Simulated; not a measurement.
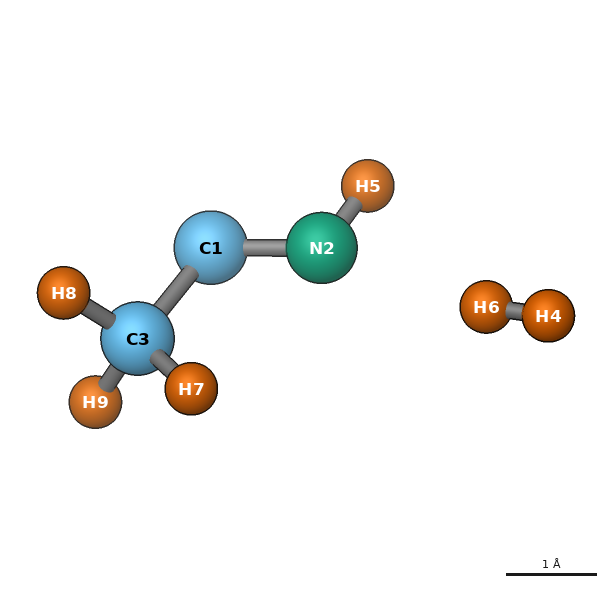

State: charge −1, singlet. Computed geometry: PBE0-D4/def2-TZVPD optimisation. No frequency run is at hand to confirm it as a minimum.

List the bonds and their lengths.

```
 bond  length (Å)
C1–N2       1.292
C1–C3       1.524
N2–H5       1.024
C3–H7       1.110
C3–H8       1.098
C3–H9       1.098
H4–H6       0.765
```

Cost: the PBE0-D4/def2-TZVPD run behind this (9 atoms in its input) took 34 s on 2 threads of Arm Neoverse V1. The host was shared, and the program was a development build.
